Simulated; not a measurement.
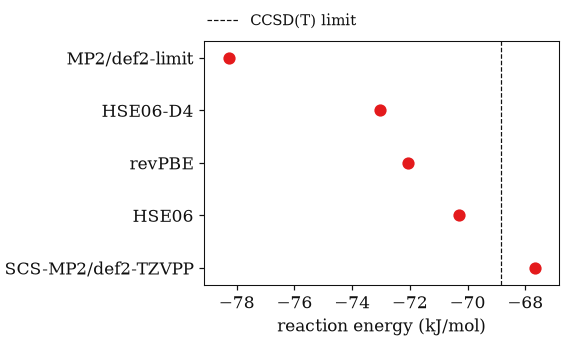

Electronic reaction energy of CH₃Cl₃Ge ([CH3][Ge]([Cl])([Cl])[Cl]) + HI (I) → GeICl₃ ([Cl][Ge]([Cl])([Cl])[I]) + CH₄ (C) (SMILES in brackets) at several levels (functionals in def2-TZVPP unless a basis is named), isolated molecules at PBE0-D4 triple-zeta geometries, minima by their frequencies, no zero-point or thermal terms. The line is frozen-core CCSD(T) at the basis limit (MP2 extrapolated from triple and quadruple zeta, plus CCSD(T) less MP2 in a smaller set). No dispersion term is added to revPBE and HSE06. The distance of SCS-MP2/def2-TZVPP to the limit includes basis error. Core potentials past Kr. The limit lies 7.8 kJ/mol from CCSD(T)/def2-TZVPP, so the line itself is uncertain by a part of that.

**Which level comes closest to the line (CCSD(T) limit), and which misses most?**

Closest SCS-MP2/def2-TZVPP (−67.7 kJ/mol), against −68.9 kJ/mol; farthest MP2/def2-limit (−78.3 kJ/mol).

**What range do the values span, the line included?**

From −78.3 kJ/mol (MP2/def2-limit) to −67.7 kJ/mol (SCS-MP2/def2-TZVPP).

Caveats: no scalar relativity up to krypton; outer-core shells are correlated without core-valence functions, which makes the correlated values less sure; spin-orbit coupling is left out, and with I it can shift these values.
